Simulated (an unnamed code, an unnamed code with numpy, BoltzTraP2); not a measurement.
# Ag3SF (invented, antiperovskite type): Seebeck coefficient, 600 K against p-type doping, fitted and tested on a withheld row

System: Ag3SF (invented, antiperovskite type), 1 F, 1 S and 3 Ag in the cell, space group Pm-3m. Cell as run: a = 4.654, b = 4.654, c = 4.654 Å, angles 90.0, 90.0, 90.0°, 5 atoms. From the study “Band extrema and thermoelectric coefficients of Ag3SF (invented, antiperovskite type)”.

Method: DFT PBEsol, scalar-relativistic, plane waves, PAW (unnamed code). Settings shared by all rows: cutoff 420 eV. Semilocal functionals usually give gaps that are too small, and light masses that are too light along with them. Spin–orbit coupling is left out, which can shift and split bands of the heavier elements. The structure was built on a prototype and is not known to exist; its stability against other structures was not tested.

Boltzmann transport in rigid bands with a constant relaxation time, without phonon drag. Mean of the diagonal.

Computed values, one withheld:

```tsv
p-type doping (cm⁻³)	Seebeck coefficient, 600 K (μV/K)
1.000e17	?
1.000e18	861.8
3.000e18	767.1
1.000e19	663.4
3.000e19	568.7
1.000e20	465.0
3.000e20	370.5
1.000e21	267.4
```

Q: What Seebeck coefficient, 600 K should the row at p-type doping = 1.000e17 cm⁻³ hold? Fit a suitable law to the other rows.

**Law.** For a non-degenerate semiconductor the Seebeck coefficient moves by (k/e) ln 10 = 198 μV/K for each decade of carriers, a straight line in log10 n. Only rows with |S| over 200 μV/K (a picked bound, near the onset of degeneracy) and past any maximum of |S| are used. In symbols, S = c0 + c1 log10 n, with Seebeck coefficient, 600 K in μV/K.

**Fit.** Least squares on 7 rows: the means are 19.4901 for log10 n and 566.271 for the value; the sums about the means are Sxx = 7.00091 and Sxy = -1387.57. So c1 = Sxy/Sxx = -198.199 and c0 = 566.271 − c1 × 19.4901 = 4429.2.

```tsv
p-type doping (cm⁻³)	log10 n	computed	fit	computed − fit
1.000e18	18	861.8	861.62	0.18
3.000e18	18.477	767.1	767.08	0.02
1.000e19	19	663.4	663.42	-0.02
3.000e19	19.477	568.7	568.88	-0.18
1.000e20	20	465.0	465.22	-0.22
3.000e20	20.477	370.5	370.68	-0.18
1.000e21	21	267.4	267.02	0.38
```

The slope is -198 μV/K a decade, 100 % of the non-degenerate 198.

**Prediction.** At p-type doping = 1.000e17 cm⁻³, log10 n = 17, so the law predicts 1059.82 μV/K. The computed value is 1060.2 μV/K, 0.38 above the prediction (under 0.1 % of it). The row lies beyond the fitted rows, so this is an extrapolation. The miss is 1.9 times the rms residual of the fit, 0.20.

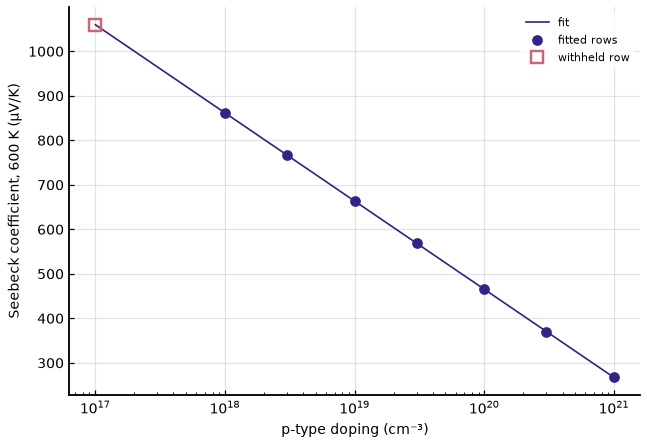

The rows, the fitted law and the withheld row.

Measured cost of this study's runs, whether or not they are used above (unnamed code, PBEsol, Ag3SF, 5 atoms, cutoff 420 eV), all on 4 threads of Intel Xeon Platinum 8259CL at 2.50GHz (Skylake/Cascade Lake), shared host:

| run | k-mesh | dense mesh | runs | wall time |
| --- | --- | --- | --- | --- |
| SCF | 4×4×4 | – | 1 | 1.4 s |
| cell relaxation | 6×6×6 | – | 3 | 2.7 to 28 s each |
| SCF, dense-mesh levels and bands, from a saved state | 6×6×6 | 10×10×10 | 1 | 4.2 s |
| SCF and states at listed k-points, from a saved state | 6×6×6 | – | 1 | 6.5 s |

[Launcher and loader lines and one remark on files are left out of these logs.]

[Logs are printed without paths, hosts, clocks, repeated set-up lines and the standing remarks that a program may print on its own settings, such as how far it seeks lower states.]

[Hosts, paths, dates, database ids (printed as entryN), source tags and the programs' standing remarks are cut or masked in the printed files.]
